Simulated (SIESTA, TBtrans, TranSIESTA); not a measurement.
# Green-function transport: K chain with an F atom on top of one atom (relaxed at zero bias, lead layers held), part 4 of 5

Wanted: T(E) and the current-voltage curve of K chain with an F atom on top of one atom (relaxed at zero bias, lead layers held). The current runs along the third cell vector; the first and last atoms are layers of the leads.

SIESTA 5.4.2, TranSIESTA 5.4.2 and TBtrans 5.4.2; PBE, numerical atomic orbitals (DZP), PseudoDojo norm-conserving files converted to PSML; Green functions with half-infinite leads (the session's first sound run).

So far, transmission at the Fermi level: step 5 (T(E) at 0 V) 0.574; step 7 (bias 0.1 V) 0.571; step 9 (bias 0.2 V) 0.560.

### Step 10. Self-consistent junction under bias, bias 0.4 V

This step: PBE, numerical atomic orbitals (DZP), PseudoDojo norm-conserving files converted to PSML; open system by non-equilibrium Green functions (TranSIESTA 5.4.2).

The bias moves on to 0.4 V from the last converged density.

DEV.fdf reads:

```
SystemLabel DEV
NumberOfAtoms 10
NumberOfSpecies 2
%block ChemicalSpeciesLabel
  1 19 K
  2 9 F
%endblock ChemicalSpeciesLabel
LatticeConstant 1.0 Ang
%block LatticeVectors
  9.000000 0.000000 0.000000
  0.000000 9.000000 0.000000
  0.000000 0.000000 36.900000
%endblock LatticeVectors
AtomicCoordinatesFormat Ang
%block AtomicCoordinatesAndAtomicSpecies
  4.500000 4.500000 2.050000 1
  4.500000 4.500000 6.150000 1
  4.533087 4.500000 10.346603 1
  4.341826 4.500000 14.412952 1
  4.574560 4.500002 18.450846 1
  6.832119 4.499990 18.447337 2
  4.341561 4.500000 22.487109 1
  4.533239 4.500000 26.552769 1
  4.500000 4.500000 30.750000 1
  4.500000 4.500000 34.850000 1
%endblock AtomicCoordinatesAndAtomicSpecies
XC.Functional GGA
XC.Authors PBE
PAO.BasisSize DZP
PAO.EnergyShift 0.01 Ry
PAO.SplitNorm 0.15
Mesh.Cutoff 300 Ry
ElectronicTemperature 300 K
Spin non-polarized
MaxSCFIterations 120
SCF.MustConverge true
SCF.DM.Tolerance 0.002
SCF.H.Tolerance 0.03 eV
TS.SCF.DM.Tolerance 0.0001
TS.SCF.H.Tolerance 3.675e-04 Ry
SCF.Mixer.Method Pulay
SCF.Mixer.Weight 0.1
SCF.Mixer.History 4
WriteMullikenPop 1
%block kgrid.MonkhorstPack
  1 0 0 0.0
  0 1 0 0.0
  0 0 5 0.0
%endblock kgrid.MonkhorstPack
%block TS.Elecs
  Left
  Right
%endblock TS.Elecs
%block TS.Elec.Left
  HS ELEC.TSHS
  DM-init bulk
  chemical-potential Left
  semi-inf-direction -A3
  electrode-position 1
  bulk true
  Eta 0.0001 eV
  Out-of-core true
  tbt.Out-of-core false
%endblock TS.Elec.Left
%block TS.Elec.Right
  HS ELEC.TSHS
  DM-init bulk
  chemical-potential Right
  semi-inf-direction +A3
  electrode-position end -1
  bulk true
  Eta 0.0001 eV
  Out-of-core true
  tbt.Out-of-core false
%endblock TS.Elec.Right
%block TS.ChemPots
  Left
  Right
%endblock TS.ChemPots
%block TS.ChemPot.Left
  mu V/2
  contour.eq
    begin
      C-Left
      T-Left
    end
%endblock TS.ChemPot.Left
%block TS.Contour.C-Left
  part circle
  from -60.0 eV + V/2 to -10 kT + V/2
  points 40
  method g-legendre
%endblock TS.Contour.C-Left
%block TS.Contour.T-Left
  part tail
  from prev to inf
  points 10
  method g-fermi
%endblock TS.Contour.T-Left
%block TS.ChemPot.Right
  mu -V/2
  contour.eq
    begin
      C-Right
      T-Right
    end
%endblock TS.ChemPot.Right
%block TS.Contour.C-Right
  part circle
  from -60.0 eV - V/2 to -10 kT - V/2
  points 40
  method g-legendre
%endblock TS.Contour.C-Right
%block TS.Contour.T-Right
  part tail
  from prev to inf
  points 10
  method g-fermi
%endblock TS.Contour.T-Right
TS.Elecs.Neglect.Principal true
TS.Contours.Eq.Pole 2.5 eV
%block TS.Contours.nEq
  neq
%endblock TS.Contours.nEq
%block TS.Contour.nEq.neq
  part line
  from -|V|/2 - 5 kT to |V|/2 + 5 kT
  delta 0.02 eV
  method mid-rule
%endblock TS.Contour.nEq.neq
SaveElectrostaticPotential true
DM.UseSaveDM true
SolutionMethod transiesta
TS.Voltage 0.4 eV
TS.SCF.dQ.Converge false
TS.Contours.nEq.Eta 0.005 eV
```

The run is started by

```sh
$ OMP_NUM_THREADS=1 mpirun -n 4 siesta DEV.fdf > main.scf0.4.out
```

Output:

```text
[...]
initatomlists: Number of atoms, orbitals, and projectors:     10    94   175
siesta: k-grid: Number of k-points = 3
ts: Voltage                                         =    0.4000 Volts
Attempting to read DM, EDM from TSDE file... Succeeded...
InitMesh: MESH = 96 x 96 x 400 = 3686400
[...]
iscf     Eharris(eV)        E_KS(eV)     FreeEng(eV)     dDmax    Ef(eV) dHmax(eV)
[...]
ts-scf:    9    -9595.668310    -9595.667717    -9595.667717  0.000197 -2.306367  0.004225
ts-q:    51.699    17.729     0.261    17.729     0.254 -0.571E-01
[...]
ts-q:    51.699    17.729     0.260    17.729     0.254 -0.568E-01
ts-scf:   12    -9595.664771    -9595.665643    -9595.665643  0.000068 -2.306367  0.001268
[...]
SCF Convergence by DM+H criterion
max |DM_out - DM_in|         :     0.0000677313
max |H_out - H_in|      (eV) :     0.0012676039
     Q(TS) - Q(dev)          :    -0.0568264620
SCF cycle converged after 12 iterations
Total charge                  [Q]  :     87.94317
Excess charge                [dQ]  : -5.68265E-02
siesta:         Total =   -8018.757336
siesta:         Fermi =      -2.306367
dhscf: Vacuum level (max, mean) =    0.718405    0.054034 eV
Job completed
```

It took 17 s on 4 MPI ranks of Arm Neoverse V2, shared host; peak memory 1.2 GiB.

Electrostatic, mean over the points within 1.5 Å of the atoms' projections. The potential energy less that at 0 V, bias 0.4 V by z:

| z (Å) | potential energy less that at 0 V, bias 0.4 V (eV) |
| --- | --- |
| 0.0 | 0.200 |
| 2.5 | 0.196 |
| 5.0 | 0.195 |
| 7.5 | 0.200 |
| 10.0 | 0.0924 |
| 12.5 | 0.0839 |
| 15.0 | 0.139 |
| 17.5 | 0.0220 |
| 20.0 | -0.125 |
| 22.5 | -0.163 |
| 25.0 | -0.0925 |
| 27.5 | -0.132 |
| 30.0 | -0.207 |
| 32.5 | -0.197 |
| 35.0 | -0.198 |

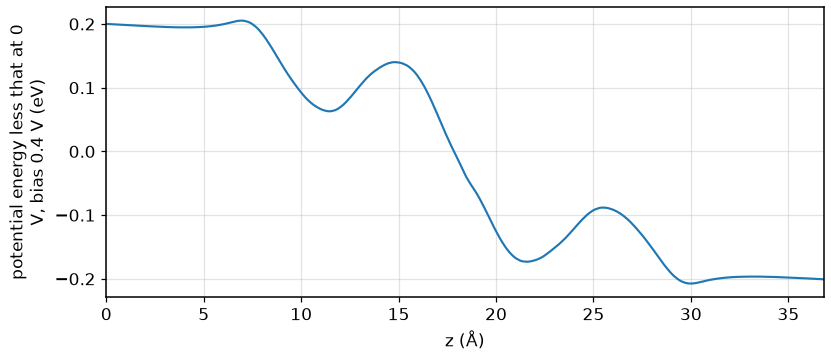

Potential energy less that at 0 V, bias 0.4 V, plotted against z.

The open region is not held to a fixed charge; it ends 0.057 electron under neutrality, which can shift levels. Over a third of the bias falls in the electrode layers or within 2 Å of them; a longer scattering region was not tried.

### Step 11. Transmission and current under bias, bias 0.4 V

This step: PBE, numerical atomic orbitals (DZP), PseudoDojo norm-conserving files converted to PSML; open system by non-equilibrium Green functions (TBtrans 5.4.2).

TBT.fdf reads:

```
TS.Voltage 0.4 eV
%block TBT.k
  1 0 0 0.0
  0 1 0 0.0
  0 0 1 0.0
%endblock TBT.k
%block TBT.Contour.line
  from -2.0125 eV to 2.0125 eV
  delta 0.025 eV
  method mid-rule
%endblock TBT.Contour.line
TBT.T.Bulk true
TBT.DOS.Gf true
TBT.T.Eig 3
TBT.Elecs.Eta 0.0001 eV
TBT.DOS.A true
TBT.Current.Orb true
%include DEV.fdf
```

The run is started by

```sh
$ OMP_NUM_THREADS=1 mpirun -n 4 tbtrans TBT.fdf > main.tbt0.4.out
```

Output:

```text
[set-up: chosen lines alone; mixer, timer, moment and ruler lines and repeats of a warning are left out throughout]
                           *  WELCOME TO TBtrans  *
reinit: Reading from file TBT.fdf
reinit: System Label: DEV
tbt: Number of transport k-points = 1
tbt: Electronic temperature (reference)             =  300.0000 K
tbt: Voltage                                        =    0.4000 Volts
tbt:           >> Electrodes <<
tbt: >> Left
tbt:   Chemical shift                               =    0.200000 eV
tbt:   Electronic temperature                       =  300.000000 K
[...]
tbt:   Chemical shift                               =   -0.200000 eV
tbt:   Electronic temperature                       =  300.000000 K
tbt:   Electrode self-energy imaginary Eta          =  0.1000E-03 eV
ts:              >> TBtrans contour <<
 Left principal cell is perfect!
 Right principal cell is perfect!
Region (6): [A]-device
  [ 3 -- 8 ]
  [ 1 -- 2 ]
  [ 3 -- 4 ]
  [ 9 -- 10 ]
  [ 7 -- 8 ]
Region (3): [TRI] device region
tbt: [memory] sum of electrode and sparse: 216.227 kB
tbt: Estimated file size of DEV.TBT.nc: 1.876 MB
[...]
Currents (ensure entire Fermi function window):
Left -> Right, V [V] / I [A]: 0.400000     V / 0.756958E-05 A
Left -> Right, V [V] / P [W]: 0.400000     V / -.130959E-05 W
```

Wall time 0.65 s (4 MPI ranks); peak memory 0.19 GiB.

One spin; bias 0.4 V; set to 0 where a lead has no channel. The transmission by energy, zero at the mean Fermi level:

| energy (eV) | transmission |
| --- | --- |
| -2.0000 | 0 |
| -1.7500 | 0 |
| -1.5000 | 0 |
| -1.2500 | 0 |
| -1.0000 | 0 |
| -0.7500 | 0 |
| -0.5000 | 0 |
| -0.2500 | 0.233 |
| 0.0000 | 0.509 |
| 0.2500 | 0.640 |
| 0.5000 | 0.753 |
| 0.7500 | 0.939 |
| 0.9500 | 0.993 |
| 1.0000 | 0.991 |
| 1.2500 | 0.926 |
| 1.5000 | 0.138 |
| 1.7500 | 0.195 |
| 2.0000 | 0.251 |

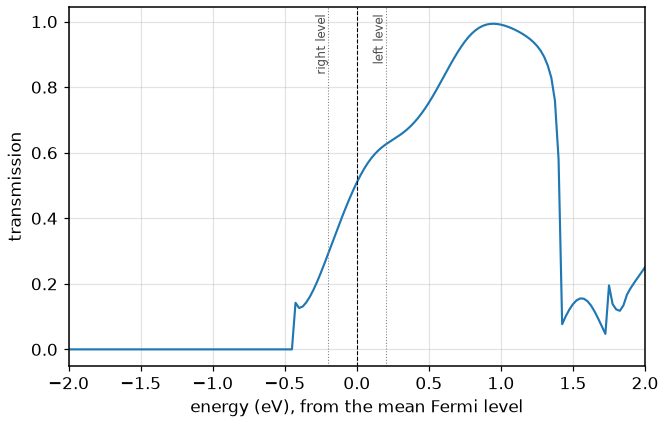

Transmission, plotted against energy.

The current is 15.1 μA for both spins, so I/V is 0.488 G0. TBtrans prints one spin, half of that.

### Step 12. Self-consistent junction under bias, bias 0.7 V

This step: PBE, numerical atomic orbitals (DZP), PseudoDojo norm-conserving files converted to PSML; open system by non-equilibrium Green functions (TranSIESTA 5.4.2).

The bias moves on to 0.7 V from the last converged density.

DEV.fdf: that of step 10 with these lines changed.

```diff
@@ -133,3 +133,3 @@
 SolutionMethod transiesta
-TS.Voltage 0.4 eV
+TS.Voltage 0.7 eV
 TS.SCF.dQ.Converge false
```

The run is started by

```sh
$ OMP_NUM_THREADS=1 mpirun -n 4 siesta DEV.fdf > main.scf0.7.out
```

Output:

```text
[...]
initatomlists: Number of atoms, orbitals, and projectors:     10    94   175
siesta: k-grid: Number of k-points = 3
ts: Voltage                                         =    0.7000 Volts
Attempting to read DM, EDM from TSDE file... Succeeded...
InitMesh: MESH = 96 x 96 x 400 = 3686400
[...]
iscf     Eharris(eV)        E_KS(eV)     FreeEng(eV)     dDmax    Ef(eV) dHmax(eV)
[...]
ts-scf:   14    -9595.450055    -9595.450113    -9595.450113  0.000307 -2.306367  0.003040
ts-q:    51.712    17.729     0.233    17.729     0.244 -0.817E-01
[...]
ts-q:    51.712    17.729     0.233    17.729     0.244 -0.812E-01
ts-scf:   17    -9595.446551    -9595.447342    -9595.447342  0.000049 -2.306367  0.000908
[...]
SCF Convergence by DM+H criterion
max |DM_out - DM_in|         :     0.0000485235
max |H_out - H_in|      (eV) :     0.0009080111
     Q(TS) - Q(dev)          :    -0.0812261166
SCF cycle converged after 17 iterations
Total charge                  [Q]  :     87.91877
Excess charge                [dQ]  : -8.12261E-02
siesta:         Total =   -8018.539035
siesta:         Fermi =      -2.306367
dhscf: Vacuum level (max, mean) =    0.725472    0.018606 eV
Job completed
```

The job ended after 21 s (4 MPI ranks; peak memory 1.3 GiB).

Electrostatic, mean over the points within 1.5 Å of the atoms' projections. Potential energy less that at 0 V, bias 0.7 V against z:

| z (Å) | potential energy less that at 0 V, bias 0.7 V (eV) |
| --- | --- |
| 0.0 | 0.350 |
| 2.5 | 0.328 |
| 5.0 | 0.305 |
| 7.5 | 0.275 |
| 10.0 | -0.00509 |
| 12.5 | 0.00857 |
| 15.0 | 0.220 |
| 17.5 | 0.0512 |
| 20.0 | -0.235 |
| 22.5 | -0.336 |
| 25.0 | -0.208 |
| 27.5 | -0.262 |
| 30.0 | -0.364 |
| 32.5 | -0.338 |
| 35.0 | -0.340 |

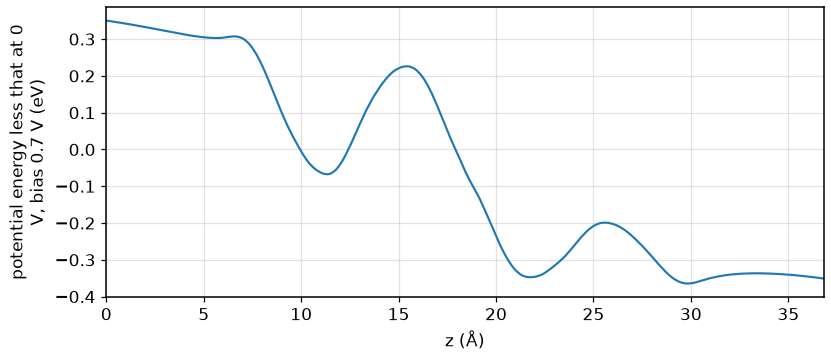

Potential energy less that at 0 V, bias 0.7 V, plotted against z.

The open region is not held to a fixed charge; it ends 0.081 electron under neutrality, which can shift levels. Over a third of the bias falls in the electrode layers or within 2 Å of them; a longer scattering region was not tried.

### Step 13. The series together

Results by setting:

| bias (V) | excess charge of the open region (e) |
| --- | --- |
| 0.1 | -0.0555 |
| 0.2 | -0.0557 |
| 0.4 | -0.0568 |
| 0.7 | -0.0812 |

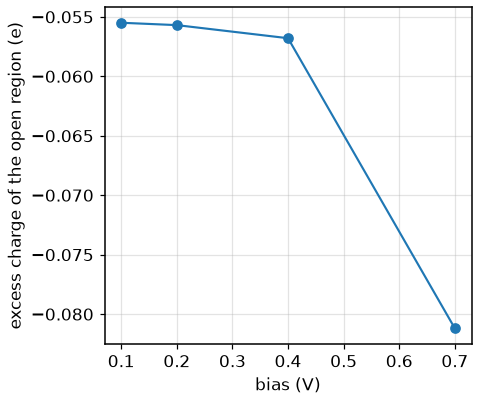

The series as plots.

The runs together. Potential energy less that at 0 V against z:

| z (Å) | 0.1 (eV) | 0.2 (eV) | 0.4 (eV) | 0.7 (eV) |
| --- | --- | --- | --- | --- |
| 0 | 0.0500 | 0.100 | 0.200 | 0.350 |
| 5 | 0.0487 | 0.0974 | 0.195 | 0.305 |
| 10 | 0.0214 | 0.0427 | 0.0924 | -0.00509 |
| 15 | 0.0340 | 0.0673 | 0.139 | 0.220 |
| 20 | -0.0228 | -0.0523 | -0.125 | -0.235 |
| 25 | -0.0177 | -0.0384 | -0.0925 | -0.208 |
| 30 | -0.0515 | -0.103 | -0.207 | -0.364 |
| 35 | -0.0493 | -0.0987 | -0.198 | -0.340 |

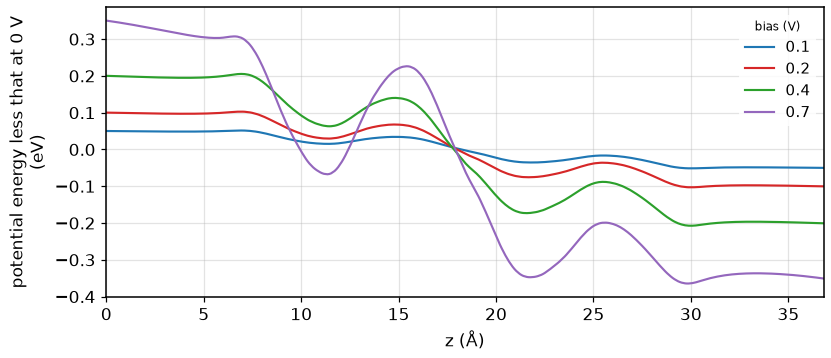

Potential energy less that at 0 V against z.

### Step 14. Transmission and current under bias, bias 0.7 V

This step: PBE, numerical atomic orbitals (DZP), PseudoDojo norm-conserving files converted to PSML; open system by non-equilibrium Green functions (TBtrans 5.4.2).

TBT.fdf: that of step 11 with these lines changed.

```diff
@@ -1,2 +1,2 @@
-TS.Voltage 0.4 eV
+TS.Voltage 0.7 eV
 %block TBT.k
```

The run is started by

```sh
$ OMP_NUM_THREADS=1 mpirun -n 4 tbtrans TBT.fdf > main.tbt0.7.out
```

Output:

```text
[set-up: chosen lines alone; mixer, timer, moment and ruler lines and repeats of a warning are left out throughout]
                           *  WELCOME TO TBtrans  *
reinit: Reading from file TBT.fdf
reinit: System Label: DEV
tbt: Number of transport k-points = 1
tbt: Electronic temperature (reference)             =  300.0000 K
tbt: Voltage                                        =    0.7000 Volts
tbt:           >> Electrodes <<
tbt: >> Left
tbt:   Chemical shift                               =    0.350000 eV
tbt:   Electronic temperature                       =  300.000000 K
[...]
tbt:   Chemical shift                               =   -0.350000 eV
tbt:   Electronic temperature                       =  300.000000 K
tbt:   Electrode self-energy imaginary Eta          =  0.1000E-03 eV
ts:              >> TBtrans contour <<
 Left principal cell is perfect!
 Right principal cell is perfect!
Region (6): [A]-device
  [ 3 -- 8 ]
  [ 1 -- 2 ]
  [ 3 -- 4 ]
  [ 9 -- 10 ]
  [ 7 -- 8 ]
Region (3): [TRI] device region
tbt: [memory] sum of electrode and sparse: 216.227 kB
tbt: Estimated file size of DEV.TBT.nc: 1.876 MB
[...]
Currents (ensure entire Fermi function window):
Left -> Right, V [V] / I [A]: 0.700000     V / 0.103320E-04 A
Left -> Right, V [V] / P [W]: 0.700000     V / -.227683E-05 W
```

Elapsed: 0.64 s, on 4 MPI ranks; peak memory 0.2 GiB.

One spin; bias 0.7 V; set to 0 where a lead has no channel. Table of transmission by energy, zero at the mean Fermi level:

| energy (eV) | transmission |
| --- | --- |
| -2.0000 | 0 |
| -1.7500 | 0 |
| -1.5000 | 0 |
| -1.2500 | 0 |
| -1.0000 | 0 |
| -0.7500 | 0 |
| -0.5000 | 0 |
| -0.2500 | 0.111 |
| 0.0000 | 0.363 |
| 0.2500 | 0.686 |
| 0.5000 | 0.808 |
| 0.7500 | 0.950 |
| 0.8750 | 0.975 |
| 1.0000 | 0.960 |
| 1.2500 | 0.537 |
| 1.4500 | 0.139 |
| 1.5000 | 0.129 |
| 1.7500 | 0.398 |
| 1.8250 | 0.440 |
| 1.8750 | 0.508 |
| 2.0000 | 0.169 |

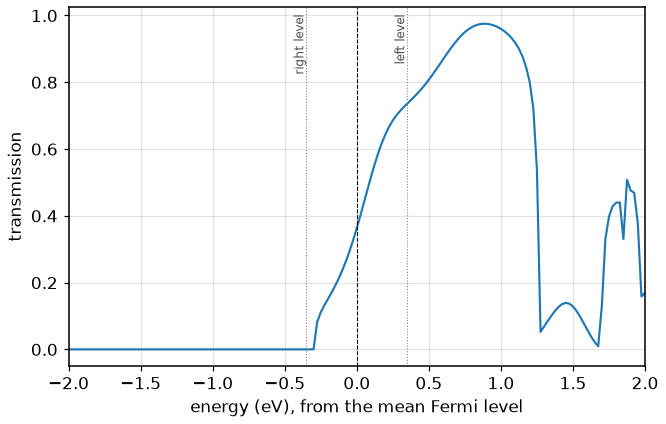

Transmission, plotted against energy.

The current is 20.7 μA for both spins, so I/V is 0.381 G0. TBtrans prints one spin, half of that. By hand: Landauer's sum over the window from -0.35 to 0.35 eV: T at five even points is 0, 0.170, 0.363, 0.620, 0.736, Simpson's rule gives a mean of 0.385, and I ≈ 77.48 µS × 0.385 × 0.7 V = 20.9 μA, with sharp Fermi edges.

### Step 15. Side by side

The runs compared:

| bias (V) | current (A, both spins) |
| --- | --- |
| 0.1 | 4.34e-6 |
| 0.2 | 8.42e-6 |
| 0.4 | 1.51e-5 |
| 0.7 | 2.07e-5 |

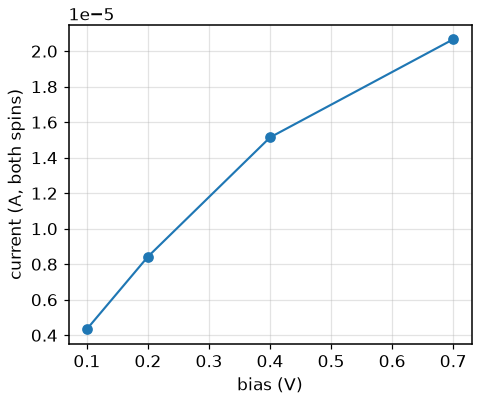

The series as plots.

The runs together. The transmission by energy, zero at the mean Fermi level:

| energy (eV) | 0.1 | 0.2 | 0.4 | 0.7 |
| --- | --- | --- | --- | --- |
| -2.0000 | 0 | 0 | 0 | 0 |
| -1.7500 | 0 | 0 | 0 | 0 |
| -1.5000 | 0 | 0 | 0 | 0 |
| -1.2500 | 0 | 0 | 0 | 0 |
| -1.0000 | 0 | 0 | 0 | 0 |
| -0.7500 | 0 | 0 | 0 | 0 |
| -0.5000 | 0.0297 | 0.0402 | 0 | 0 |
| -0.2500 | 0.215 | 0.221 | 0.233 | 0.111 |
| 0.0000 | 0.571 | 0.560 | 0.509 | 0.363 |
| 0.2500 | 0.610 | 0.617 | 0.640 | 0.686 |
| 0.5000 | 0.710 | 0.720 | 0.753 | 0.808 |
| 0.7500 | 0.924 | 0.928 | 0.939 | 0.950 |
| 0.8750 | 0.987 | 0.987 | 0.987 | 0.975 |
| 0.9500 | 0.999 | 0.998 | 0.993 | 0.970 |
| 1.0000 | 0.999 | 0.997 | 0.991 | 0.960 |
| 1.2500 | 0.958 | 0.953 | 0.926 | 0.537 |
| 1.5000 | 0.835 | 0.606 | 0.138 | 0.129 |
| 1.6500 | 0.448 | 0.218 | 0.116 | 0.0223 |
| 1.7500 | 0.0603 | 0.0684 | 0.195 | 0.398 |
| 1.8750 | 0.126 | 0.128 | 0.167 | 0.508 |
| 2.0000 | 0.231 | 0.239 | 0.251 | 0.169 |

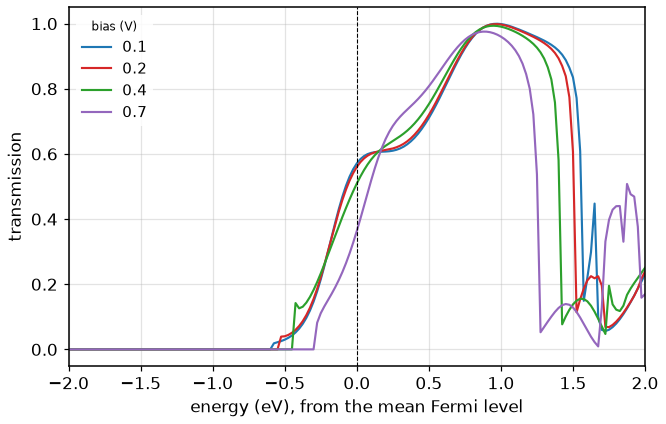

Transmission, plotted against energy.

### Step 16. Current against voltage

This step: PBE, numerical atomic orbitals (DZP), PseudoDojo norm-conserving files converted to PSML; open system by non-equilibrium Green functions (SIESTA post-processed).

The currents of all voltages are gathered, beside the estimate that a fixed zero-bias T(E) would give.

Current through one cell, both spins against bias:

| bias (V) | self-consistent (μA) | from the zero-bias transmission (μA) |
| --- | --- | --- |
| 0.000 | 0 | 0 |
| 0.100 | 4.34 | 4.36 |
| 0.200 | 8.42 | 8.59 |
| 0.400 | 15.1 | 16.2 |
| 0.700 | 20.7 | 25.6 |

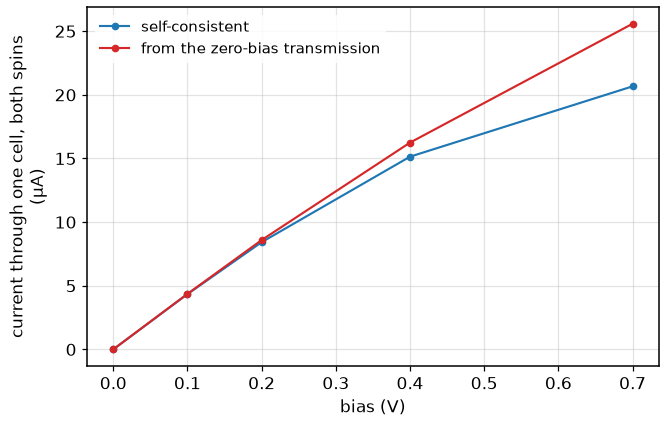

Current through one cell, both spins, plotted against bias.

(Continued in part 5 of 5.)

[Logs are printed without paths, hosts, clocks, repeated set-up lines and the standing remarks that a program may print on its own settings, such as how far it seeks lower states.]

[Hosts, paths, dates, database ids (printed as entryN), source tags and the programs' standing remarks are cut or masked in the printed files.]

[The hand estimate by Mott's formula is printed only where it lies within 25 % of the full integral.]
